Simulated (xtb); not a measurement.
# C2H2N2Si (Si(CN)2H2): GFN2-xTB

What is the electronic atomisation energy of C2H2N2Si (Si(CN)2H2) at GFN2-xTB? 

The results are computed with xtb 6.7.1.

1 further run of the same task is left out (set aside as unsound or not needed).

### 1 The molecule

C2H2N2Si: 7 atoms, total charge 0, spin state singlet. As SMILES, `[H][Si]([H])(C#N)C#N`. The coordinates come from a GFN2-xTB relaxation.

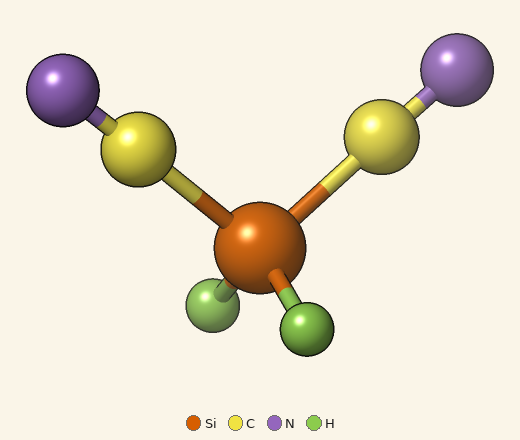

Viewed from a chosen angle; silicon orange, carbon yellow, nitrogen purple, hydrogen green.

### 2 Energy and gradient at GFN2-xTB

Contents of in.coord:

```
$coord angs
    -0.5230200     0.0117400    -0.3686900  Si
    -0.4221700    -0.0088600     1.4962200  C
    -0.3775400    -0.0201100     2.6398900  N
     1.2656600    -0.0128700    -0.9025000  C
     2.3575800    -0.0247400    -1.2460500  N
    -1.1286000     1.2709500    -0.7963800  H
    -1.1719300    -1.2161000    -0.8224800  H
$end
```

Command:

```console
$ xtb in.coord --gfn 2 --grad --chrg 0 --uhf 0 | tee in.out
```

Output:

```text
* xtb version 6.7.1
[...]
          :  # basis functions                  28          :
[...]
          :  # electrons                        24          :
[...]
          :  Hamiltonian                  GFN2-xTB          :
[...]
          :  net charge                          0          :
          :  unpaired electrons                  0          :
[...]
   *** convergence criteria satisfied after 12 iterations ***
[...]
         ::                     SUMMARY                     ::
         :::::::::::::::::::::::::::::::::::::::::::::::::::::
         :: total energy             -12.763004653481 Eh    ::
         :: gradient norm              0.000883785493 Eh/a0 ::
         :: HOMO-LUMO gap              3.947828976687 eV    ::
         ::.................................................::
         :: SCC energy               -13.016100154980 Eh    ::
         :: -> isotropic ES            0.025503901997 Eh    ::
         :: -> anisotropic ES          0.000195059695 Eh    ::
         :: -> anisotropic XC          0.035856945861 Eh    ::
         :: -> dispersion             -0.004146430184 Eh    ::
         :: repulsion energy           0.253095501499 Eh    ::
         :: add. restraining           0.000000000000 Eh    ::
         :: total charge               0.000000000000 e     ::
         :::::::::::::::::::::::::::::::::::::::::::::::::::::
[...]
        12        2.0000           -0.4265843             -11.6080 (HOMO)
        13                         -0.2815043              -7.6601 (LUMO)
[...]
          | TOTAL ENERGY              -12.763004653481 Eh   |
          | GRADIENT NORM               0.000883785493 Eh/α |
          | HOMO-LUMO GAP               3.947828976687 eV   |
           -------------------------------------------------
[...]
```

Standard error:

```text
normal termination of xtb
```

Run time: 0.021 s. Hardware: 1 thread of Arm Neoverse V2, shared host.

### 3 The C atom: the energy at GFN2-xTB

Contents of xcontrol:

```
$chrg 0
$spin 2
$end
```

Contents of mol.xyz:

```xyz
1

C      0.00000     0.00000     0.00000
```

Command:

```console
$ xtb mol.xyz --input xcontrol --sp --json --gfn2 > mol.out 2> xtb.err
```

Output:

```text
* xtb version 6.7.1
[...]
          :  # basis functions                   4          :
[...]
          :  # electrons                         4          :
[...]
          :  Hamiltonian                  GFN2-xTB          :
[...]
          :  net charge                          0          :
          :  unpaired electrons                  2          :
[...]
   *** convergence criteria satisfied after 45 iterations ***
[...]
         ::                     SUMMARY                     ::
         :::::::::::::::::::::::::::::::::::::::::::::::::::::
         :: total energy              -1.793296371365 Eh    ::
         :: gradient norm              0.000000000000 Eh/a0 ::
         :: HOMO-LUMO gap              0.000000000000 eV    ::
         ::.................................................::
         :: SCC energy                -1.793296371365 Eh    ::
         :: -> isotropic ES           -0.025000000000 Eh    ::
         :: -> anisotropic ES          0.000000000000 Eh    ::
         :: -> anisotropic XC          0.000000000000 Eh    ::
         :: -> dispersion              0.000000000000 Eh    ::
         :: repulsion energy           0.000000000000 Eh    ::
         :: add. restraining           0.000000000000 Eh    ::
         :: total charge               0.000000000000 e     ::
         :::::::::::::::::::::::::::::::::::::::::::::::::::::
[...]
         3        0.6667           -0.4732266             -12.8772 (HOMO)
         4        0.6667           -0.4732266             -12.8772 (LUMO)
[...]
          | TOTAL ENERGY               -1.793296371365 Eh   |
          | GRADIENT NORM               0.000000000000 Eh/α |
          | HOMO-LUMO GAP               0.000000000000 eV   |
           -------------------------------------------------
[...]
```

Standard error:

```text
normal termination of xtb
```

Run time: 0.017 s. Hardware: 1 thread of Arm Neoverse V2, shared host.

### 4 The H atom: the energy at GFN2-xTB

Contents of .CHRG:

```
0
```

Contents of .UHF:

```
1
```

Contents of struc.xyz:

```xyz
1

H      0.00000     0.00000     0.00000
```

Run the same way, it converges to -0.39348 Eh (log not shown).

### 5 The N atom: a single-point energy at GFN2-xTB

Contents of coord:

```
$coord
      0.000000000000      0.000000000000      0.000000000000  n
$end
```

Run the same way, it converges to -2.60582 Eh (log not shown).

### 6 The Si atom: the energy at GFN2-xTB

Contents of struc.xyz:

```xyz
1

Si     0.000000     0.000000     0.000000
```

Run the same way, it converges to -1.56961 Eh (log not shown).

### 7 Outcome

At GFN2-xTB:

```
                                quantity          value
                  molecule: total energy   -12.76300 Eh
                 molecule: dipole moment         4.26 D
                   molecule: HOMO energy      -11.61 eV
                   molecule: LUMO energy       -7.66 eV
                 molecule: HOMO–LUMO gap        3.95 eV
             molecule: dispersion energy  -10.89 kJ/mol
      molecule: largest force on an atom     0.026 eV/Å
molecule: mean polarisability (D4 model)     58.1 bohr³
                    C atom: total energy    -1.79330 Eh
                   C atom: dipole moment         0.00 D
     C atom: HOMO energy (partly filled)      -12.88 eV
                     C atom: LUMO energy      -12.88 eV
  C atom: mean polarisability (D4 model)     12.3 bohr³
                    H atom: total energy    -0.39348 Eh
                   H atom: dipole moment         0.00 D
     H atom: HOMO energy (partly filled)      -10.71 eV
  H atom: mean polarisability (D4 model)      5.0 bohr³
                    N atom: total energy    -2.60582 Eh
                   N atom: dipole moment         0.00 D
     N atom: HOMO energy (partly filled)      -12.67 eV
  N atom: mean polarisability (D4 model)      7.5 bohr³
                   Si atom: total energy    -1.56961 Eh
                  Si atom: dipole moment         0.00 D
    Si atom: HOMO energy (partly filled)       -4.84 eV
                    Si atom: LUMO energy       -4.84 eV
 Si atom: mean polarisability (D4 model)     38.9 bohr³
           electronic atomisation energy      43.761 eV
```

The method runs without spin polarisation, so open shells lack the exchange term that lowers high spin: such energies come out too high. Taking the molecule apart into free atoms costs 43.76 eV (4222 kJ/mol), before zero-point energy and without spin-orbit coupling. Tight-binding and semi-empirical models aren't fitted to free atoms, so this value can be far from the true one. Mulliken charges (molecule) run from -0.19 on N3 to +0.48 on Si1.
